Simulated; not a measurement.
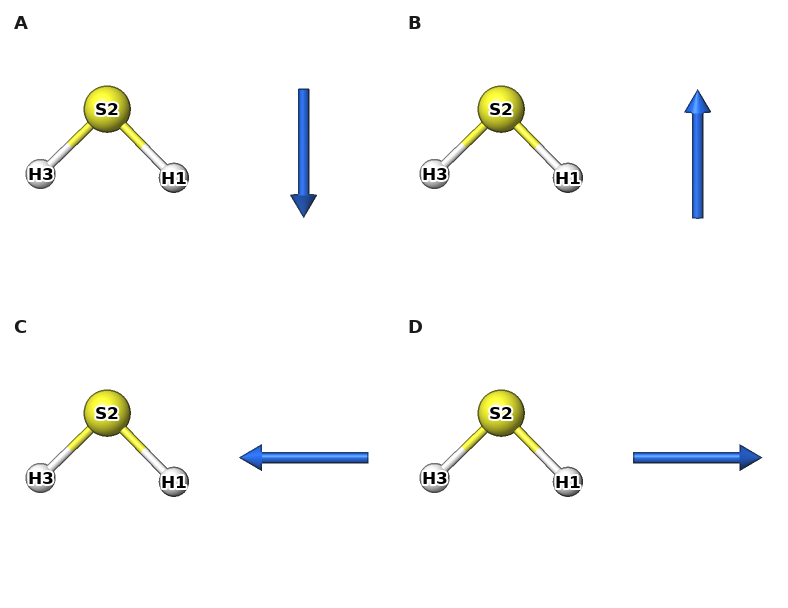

The same molecule four times, each with an arrow. Computed geometry: PBE0-D4/def2-TZVP optimisation. Level of theory: RKS PBE0-D4/def2-TZVP.

> Which arrow points along the dipole moment, from the negative to the positive end?

A. The dipole moment is 1.16 D; it points from the side of S2 to the side of H1, H3 (the outermost atoms at the two ends).

Timing: the PBE0-D4/def2-TZVP relaxation behind this (3 atoms in its input) took 0.55 s (wall time) on 4 threads of Arm Neoverse V2. The host was shared, so the time is rough. The program was a development build.
